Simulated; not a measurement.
Consider C₂H₈OSn.

```yaml
atoms:
  - { symbol: C, position_ang: [-1.4797, -0.1372, -0.3657] }
  - { symbol: C, position_ang: [0.9207, 1.4740, 1.1322] }
  - { symbol: O, position_ang: [-0.1865, -1.2406, 2.2869] }
  - { symbol: Sn, position_ang: [-1.2175, 0.9422, 1.5918] }
  - { symbol: H, position_ang: [-0.5683, -0.6855, -0.6628] }
  - { symbol: H, position_ang: [-2.3345, -0.8333, -0.3460] }
  - { symbol: H, position_ang: [-1.6819, 0.6073, -1.1559] }
  - { symbol: H, position_ang: [1.4436, 0.6638, 0.5939] }
  - { symbol: H, position_ang: [1.4893, 1.7355, 2.0399] }
  - { symbol: H, position_ang: [0.9308, 2.3597, 0.4727] }
  - { symbol: H, position_ang: [-0.3698, -1.8175, 1.5289] }
  - { symbol: H, position_ang: [0.7644, -1.0578, 2.2289] }
```

Geometry: B3LYP-D3(BJ)/def2-SVP; core potentials replace the inner electrons of Sn.

Theory: isolated molecule in a Gaussian basis; Kohn-Sham density functional theory, functional PBE0.

What will maps of the electron density and electron localisation function show?

C–Sn (2.25 Å): the density is about 0.6 e/Å³ at the midpoint; the ELF peaks at about 0.90 in the valence shell of C, 0.7 Å from its nucleus, and drops to about 0.20 between the two atoms.

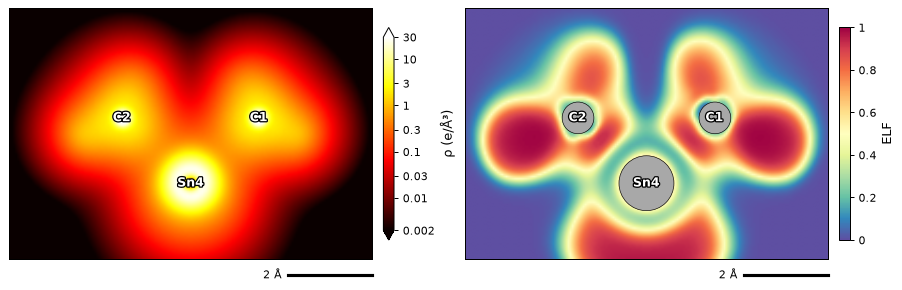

Computed electron density and electron localisation function on the plane of atoms C1, Sn4 and C2, in this order. Grey discs cover the atomic cores in the ELF map. 

Time and hardware: the run behind this (12 atoms in its input) took 11 s on 2 threads of Arm Neoverse V1. Command: `dft run input.yaml --threads 2 --pin off --max-ram 4350MiB --events-out events.jsonl --progress --plain --runs-dir runs`. The host was shared, so the time is rough. The program was a development build.
